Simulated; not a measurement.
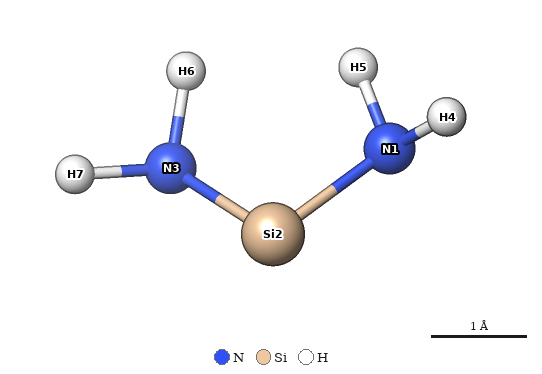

This is the input geometry for a relaxation of SiN$_{2}$H$_{4}$. The picture is a ball-and-stick view, seen at a tilt.

The run was meant to prepare an end point of a later path (inversion) calculation, from a guessed geometry; whether the relaxed structure still is that end point isn't judged here.

Level of theory: RKS PBE0-D4/STO-3G.

Input file:
```yaml
crystal:
  periodic: [false, false, false]
  atoms:
    - { symbol: "N", position_ang: [-0.9757, 0.4178, -0.5039] }
    - { symbol: Si, position_ang: [-0.197, -1.0088, -0.4107] }
    - { symbol: "N", position_ang: [0.9983, -0.3536, 0.5437] }
    - { symbol: H, position_ang: [-1.33575, 0.6029, -1.40644] }
    - { symbol: H, position_ang: [-0.35094, 1.19678, -0.35192] }
    - { symbol: H, position_ang: [1.2706, 0.5764, 0.1783] }
    - { symbol: H, position_ang: [1.9094, -0.9054, 0.4913] }
basis:
  gaussian: { orbitals: STO-3G }
hamiltonian:
  xc: pbe0
  dispersion: d4
relax:
  f_tol: 0.015
  max_steps: 40
```

Command:
```bash
dft run input.yaml --threads 1 --pin off --max-ram 2048MiB --backend cpu --events-out ev --progress --plain --runs-dir out
```

Predict the outcome.

The energy falls by 1.203 eV in 7 geometry steps. The largest force component goes from 6 to 0.011 eV/Å. The largest move after the best rigid fit is that of H4, 0.47 Å. Largest moves by element: H 0.47 Å, N 0.31 Å, Si 0.06 Å. Near-neighbour distances that change, for instance: N1–Si2 1.628 → 1.720 Å, Si2–N3 1.664 → 1.720 Å, N1–H4 0.989 → 1.033 Å, N3–H7 1.066 → 1.033 Å. Among the angles between lasting bonds that change: Si2–N3–H6 109.9° → 127.6°, Si2–N1–H5 111.8° → 127.6°, Si2–N3–H7 112.4° → 122.6°.

History of the run:

```tsv
step	E − E(0), eV	largest force component, eV/Å
0	0.0000	5.9986
1	-0.8632	2.2490
2	-1.1116	0.6848
3	-1.1529	0.4134
4	-1.1858	0.5287
5	-1.1938	0.5295
6	-1.2026	0.0333
7	-1.2027	0.0114
```

The structure at the end:

```xyz
7

N    -0.8754    0.4795   -0.7754
Si   -0.1764   -1.0565   -0.4439
N     1.2203   -0.4279    0.3382
H    -1.7788    0.5851   -1.2652
H    -0.4939    1.4130   -0.5373
H     1.4602    0.5670    0.5010
H     1.9629   -1.0342    0.7230
```

After the run, drawn alike:

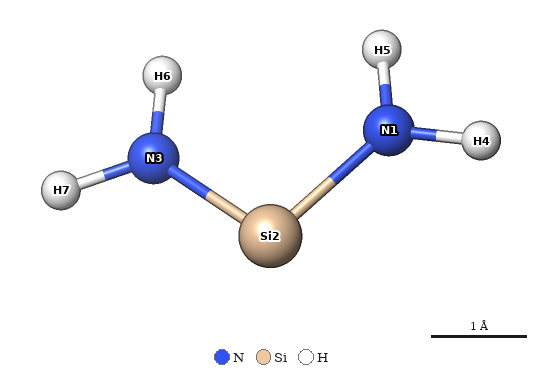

Limits of the set-up: STO-3G is a minimal basis, so the numbers are rough.

Time and hardware: the PBE0-D4/STO-3G relaxation behind this (7 atoms in its input) took 8.1 s (wall time) on one thread of Intel Xeon at 2.7 GHz, with a peak memory of 0.11 GiB. The host was shared with other jobs. The program was a development build.
